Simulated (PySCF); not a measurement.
## Geometry relaxation of C4H7Ga

System: C4H7Ga, SMILES CC#C[CH2][GaH2].
Method: PBE0-D3(BJ)/def2-SVP geometry optimisation, gas phase (PySCF 2.14.0).

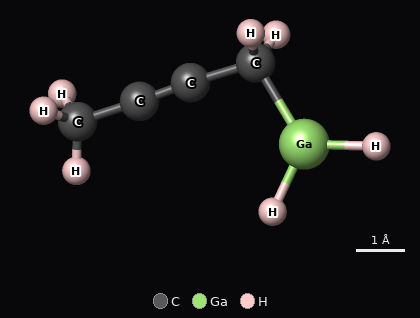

Fig. 1: The structure as given in the input (ball-and-stick view, seen at a tilt). Sticks mark near contacts. Bond lengths as drawn: C–C 1.19 to 1.50 Å, C–Ga 2.03 Å, C–H 1.07 to 1.11 Å and Ga–H 1.58 to 1.59 Å.

### The input
```
{"job": {"xc": "PBE0", "basis": "def2-SVP", "d3": "d3bj", "grid": 1, "shake": 0.01, "kind": "geom"}, "charge": 0, "multiplicity": 1}
C     -2.513470    -0.556350     0.341610
C     -1.211440     0.000710     0.117580
C     -0.148710     0.496730    -0.091360
C      1.223700     1.054980    -0.310750
Ga     2.521290    -0.364630     0.342020
H     -3.150980    -0.382420    -0.554690
H     -2.467360    -1.598440     0.557650
H     -2.992370    -0.017260     1.172060
H      1.336000     1.274210    -1.354410
H      1.304490     1.993390     0.253270
H      4.101210    -0.216230     0.279920
H      2.037340    -1.712950     1.002800
```

The first line tells a small driver script what to run in PySCF; the rest is the geometry in Å.

Launch command:
```bash
OMP_NUM_THREADS=1 python <driver script> task.json out
```

### Log
```
step   0  E = -2080.60042661  max force = 0.067311
step   1  E = -2080.60746481  max force = 0.012356
step   2  E = -2080.60819033  max force = 0.005664
step   3  E = -2080.60834805  max force = 0.000923
step   4  E = -2080.60836520  max force = 0.000635
step   5  E = -2080.60837142  max force = 0.000348
optimisation converged
```

### Trajectory as extended XYZ (Å, eV, eV/Å), 6 frames, from step=0 to step=5
```
12
Properties=species:S:1:pos:R:3:forces:R:3 step=0 energy=-56616.02136
C    -2.5135   -0.5564    0.3416   -0.7762   1.3859  -0.5409
C    -1.2114    0.0007    0.1176   -1.4554  -0.7334   0.2159
C    -0.1487    0.4967   -0.0914    3.4613   1.5287  -0.5880
C     1.2237    1.0550   -0.3108   -1.6035  -1.4343   1.3646
Ga    2.5213   -0.3646    0.3420    0.1094   0.2536  -0.0165
H    -3.1510   -0.3824   -0.5547    0.1219  -0.2471   0.3150
H    -2.4674   -1.5984    0.5576   -0.0986  -1.2673   0.2856
H    -2.9924   -0.0173    1.1721   -0.1551  -0.1783   0.1306
H     1.3360    1.2742   -1.3544    0.4056   0.2569  -1.0077
H     1.3045    1.9934    0.2533    0.3083   0.1188   0.0500
H     4.1012   -0.2162    0.2799   -0.1173   0.1852  -0.1192
H     2.0373   -1.7129    1.0028   -0.2005   0.1312  -0.0895
12
Properties=species:S:1:pos:R:3:forces:R:3 step=1 energy=-56616.21288
C    -2.5711   -0.5342    0.3361   -0.0654   0.1436  -0.0650
C    -1.2375   -0.0016    0.1241    0.0339   0.0445  -0.0460
C    -0.1398    0.4773   -0.0717    0.4116   0.0299   0.0072
C     1.2178    0.9782   -0.2733   -0.6354  -0.3569   0.0528
Ga    2.5797   -0.3525    0.3401    0.1109   0.1364  -0.0096
H    -3.1992   -0.3695   -0.5549   -0.0082  -0.1111   0.0029
H    -2.5506   -1.6124    0.5598   -0.0575   0.0176   0.0051
H    -3.0649   -0.0099    1.1684   -0.0343  -0.0810   0.0881
H     1.3677    1.2044   -1.3454    0.1951   0.0616   0.1049
H     1.3480    1.9203    0.2864    0.1948   0.0384  -0.0658
H     4.1155   -0.0143    0.1759   -0.0500   0.0382  -0.0380
H     2.1745   -1.7142    1.0103   -0.0957   0.0387  -0.0366
12
Properties=species:S:1:pos:R:3:forces:R:3 step=2 energy=-56616.23262
C    -2.5815   -0.5269    0.3338    0.0170   0.0866  -0.0171
C    -1.2395   -0.0029    0.1241   -0.0461   0.0396  -0.0256
C    -0.1354    0.4658   -0.0666    0.0969   0.0128   0.0035
C     1.2150    0.9619   -0.2654   -0.2913  -0.1276   0.0420
Ga    2.5840   -0.3429    0.3419    0.1478  -0.0104   0.0110
H    -3.2107   -0.3755   -0.5582    0.0112  -0.0346  -0.0082
H    -2.5686   -1.6041    0.5604   -0.0110  -0.0170   0.0075
H    -3.0806   -0.0113    1.1702    0.0158  -0.0307   0.0203
H     1.3992    1.1918   -1.3295    0.0682   0.0239   0.0024
H     1.3752    1.9053    0.2858    0.0594   0.0249  -0.0141
H     4.1099    0.0159    0.1570   -0.0177   0.0256  -0.0158
H     2.1730   -1.7054    1.0024   -0.0503   0.0069  -0.0059
12
Properties=species:S:1:pos:R:3:forces:R:3 step=3 energy=-56616.23692
C    -2.5932   -0.5168    0.3300    0.0117  -0.0006   0.0064
C    -1.2489    0.0004    0.1220   -0.0295   0.0356  -0.0176
C    -0.1389    0.4573   -0.0629   -0.0222  -0.0088   0.0039
C     1.2096    0.9442   -0.2572    0.0136  -0.0181   0.0280
Ga    2.5993   -0.3442    0.3447    0.0474  -0.0114  -0.0034
H    -3.2208   -0.3719   -0.5639    0.0015   0.0029  -0.0025
H    -2.5842   -1.5944    0.5587    0.0053  -0.0082   0.0020
H    -3.0911   -0.0048    1.1690    0.0061   0.0012  -0.0033
H     1.4142    1.1770   -1.3173   -0.0061  -0.0050  -0.0221
H     1.3867    1.8887    0.2888   -0.0101   0.0028   0.0086
H     4.1138    0.0457    0.1412   -0.0065   0.0077  -0.0014
H     2.1934   -1.7096    1.0027   -0.0113   0.0019   0.0014
12
Properties=species:S:1:pos:R:3:forces:R:3 step=4 energy=-56616.23738
C    -2.5981   -0.5119    0.3280    0.0035  -0.0148   0.0062
C    -1.2536    0.0035    0.1204   -0.0115   0.0295  -0.0141
C    -0.1406    0.4542   -0.0615   -0.0123  -0.0157   0.0068
C     1.2097    0.9364   -0.2536    0.0327  -0.0040   0.0113
Ga    2.6070   -0.3470    0.3452    0.0075   0.0008  -0.0038
H    -3.2254   -0.3671   -0.5661   -0.0010   0.0046   0.0003
H    -2.5896   -1.5897    0.5570    0.0038   0.0004  -0.0003
H    -3.0952    0.0003    1.1673    0.0002   0.0038  -0.0032
H     1.4155    1.1692   -1.3141   -0.0104  -0.0039  -0.0077
H     1.3878    1.8812    0.2922   -0.0105  -0.0012   0.0032
H     4.1168    0.0559    0.1365   -0.0013   0.0004   0.0007
H     2.2057   -1.7132    1.0045   -0.0007   0.0000   0.0007
12
Properties=species:S:1:pos:R:3:forces:R:3 step=5 energy=-56616.23755
C    -2.6024   -0.5068    0.3260   -0.0003  -0.0106   0.0029
C    -1.2575    0.0073    0.1187   -0.0028   0.0173  -0.0083
C    -0.1413    0.4511   -0.0601    0.0041  -0.0179   0.0090
C     1.2110    0.9294   -0.2504    0.0130   0.0027  -0.0029
Ga    2.6132   -0.3501    0.3459   -0.0123   0.0049  -0.0015
H    -3.2296   -0.3612   -0.5682   -0.0011   0.0020   0.0008
H    -2.5942   -1.5846    0.5551    0.0006   0.0034  -0.0009
H    -3.0990    0.0062    1.1650   -0.0017   0.0020  -0.0009
H     1.4153    1.1619   -1.3115   -0.0032   0.0012   0.0028
H     1.3880    1.8745    0.2954   -0.0020   0.0001  -0.0024
H     4.1200    0.0612    0.1338    0.0014  -0.0033   0.0013
H     2.2164   -1.7171    1.0062    0.0044  -0.0019   0.0003
```

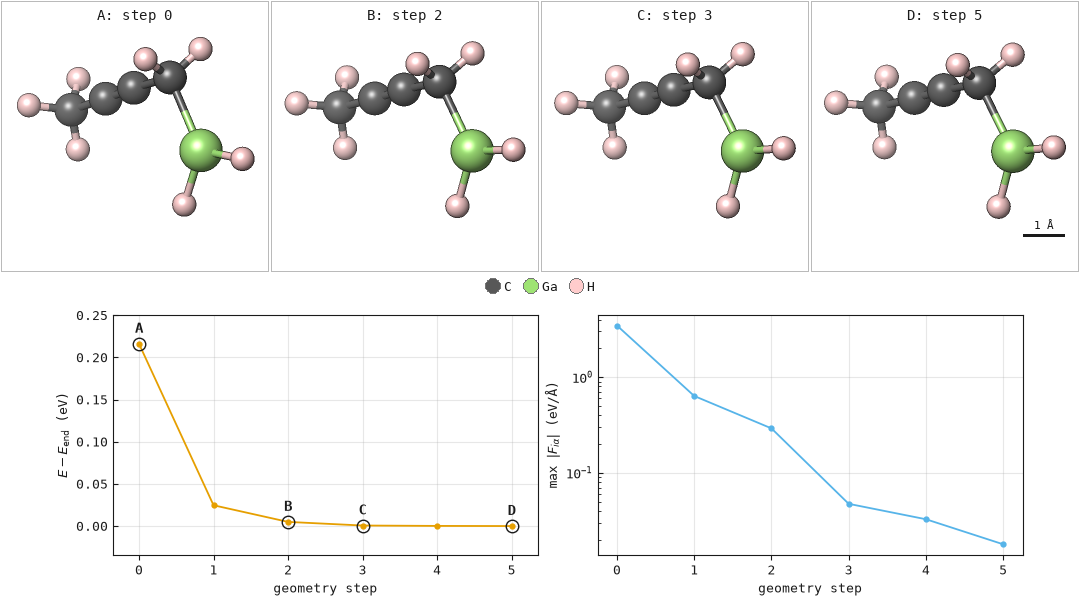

Fig. 2: Frames of the relaxation (ball-and-stick view, seen at a tilt) above the curves, on which the letters mark them (steps are counted from 0).

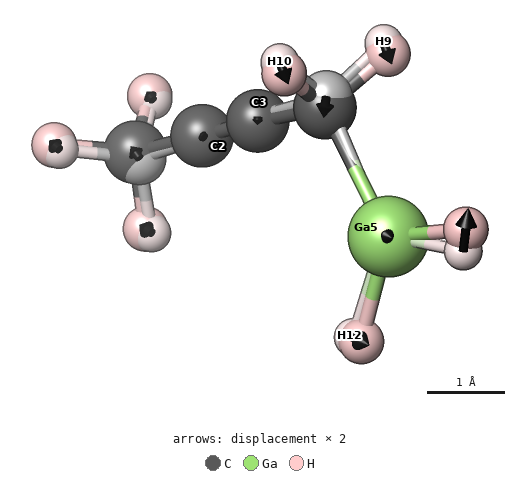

Fig. 3: Start (faint) and end (solid) with the displacements as black arrows, magnified 2 times (ball-and-stick view, seen at a tilt). The two geometries are laid on each other by the best rigid fit. The largest move after the best rigid fit is that of H11, 0.30 Å. By element the largest moves are H 0.30 Å, C 0.14 Å, Ga 0.09 Å. Among the contacts that change: C3–C4 1.498 → 1.447 Å, C4–Ga5 2.031 → 1.990 Å, C1–H7 1.065 → 1.102 Å, C4–H9 1.072 → 1.105 Å. Among the angles that change: H11–Ga5–H12 113.7° → 121.7°, C3–C4–Ga5 106.1° → 114.0°, C4–Ga5–H11 123.9° → 117.7°. After 5 geometry steps the energy has fallen by 0.216 eV. The largest force component goes from 3.5 to 0.018 eV/Å. (Atoms are counted from 1 in the order of the input.)

### Key numbers

```csv
quantity,value
outcome,converged
total energy,−2080.608371 hartree
dipole moment,0.23 D
point group,C1
hardware,"1 CPU thread, shared host"
wall time,34 s
peak memory,0.52 GiB
```

Hardware: one thread of Arm Neoverse V2. The machine was shared with other jobs.
